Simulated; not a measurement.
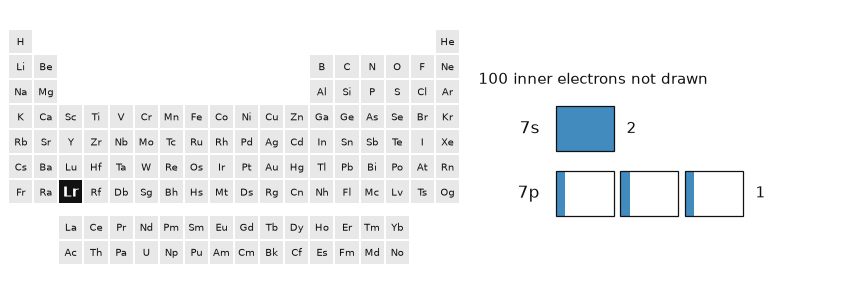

Left, the place of lawrencium in the periodic table; right, the outer shells as the input fills them: a box for each of the 2l + 1 orbitals, shaded by the share of the shell that is filled, with the electron count at the right.

**Atomic calculation for Lr**

- system: a free Lr atom in the configuration [Rn] 5f14 7s2 7p1 (7p1/2: 1).
- method: Dirac Kohn-Sham, BLYP, spin-unpolarised, spherical densities, finite nucleus (the in-house radial solver)

**The input**
```
Z 103
configuration [Rn] 5f14 7s2 7p1
relativity Dirac
functional b88,lyp
spin unpolarised
j_filling energy
nucleus finite rms 5.9465 fm
c 137.035999084
mesh_step 0.003
max_iterations 100
```

Energies in input and log are in hartree, lengths in bohr (the nuclear radius in fm).

Hardware: 1 thread of Arm Neoverse V1, 95 GiB of memory available, shared host.

Launched within a batch (the task file carries these settings):
```bash
python <driver script> task.json out
```

**Log**
```
1s1/2   1   2.0000       -5632.35128787
2s1/2   1   2.0000       -1100.36509538
2p1/2   1   2.0000       -1067.42659075
2p3/2   1   4.0000        -816.37116636
3s1/2   1   2.0000        -287.37051280
3p1/2   1   2.0000        -271.78536167
3p3/2   1   4.0000        -212.26131580
3d3/2   1   4.0000        -187.76922854
3d5/2   1   6.0000        -176.61233274
4s1/2   1   2.0000         -77.82009079
4p1/2   1   2.0000         -70.45121950
4p3/2   1   4.0000         -54.07991104
4d3/2   1   4.0000         -42.48632825
4d5/2   1   6.0000         -39.63405891
4f5/2   1   6.0000         -24.35581563
4f7/2   1   8.0000         -23.54964101
5s1/2   1   2.0000         -18.23254670
5p1/2   1   2.0000         -15.11860174
5p3/2   1   4.0000         -10.76463692
5d3/2   1   4.0000          -6.21529023
5d5/2   1   6.0000          -5.57823749
5f5/2   1   6.0000          -0.53477915
5f7/2   1   8.0000          -0.43728712
6s1/2   1   2.0000          -2.63715582
6p1/2   1   2.0000          -1.68689344
6p3/2   1   4.0000          -1.00995900
7s1/2   1   2.0000          -0.21922210
7p1/2   1   1.0000          -0.08251112
7p3/2   1   0.0000          -0.04562669
Etot -37728.006695436554
Ekin 49654.68799424301
Encl -100610.3763486032
Eh 13823.533038092402
Exc -595.8513791687678
err 7.844723531920623e-09
it 16
```

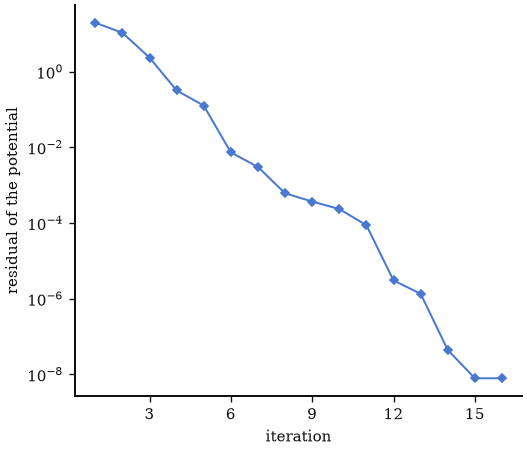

Convergence: residual of the potential against the iteration. The residual falls almost steadily, with no more than small rises or pauses. It goes from 20 to 7.8×10⁻⁹ in 16 steps.

**What the run reported**

- outcome: converged
- total energy: −37728.0067 hartree
- kinetic energy: 49654.6880 hartree
- electron–nucleus energy: −100610.3763 hartree
- Hartree energy: 13823.5330 hartree
- exchange–correlation energy: −595.851379 hartree
- radius at density 0.001 e/bohr³: 5.20 bohr
- SCF iterations: 16
- wall time: 0.61 s

**What is odd here**

A numerical setting was moved from its usual value: mesh step h = 0.003. The program ran to the end, and its total energy equals that of the same run with the usual input (−37728.00670 hartree) within 10⁻⁵ hartree, so the oddity leaves no trace in it.
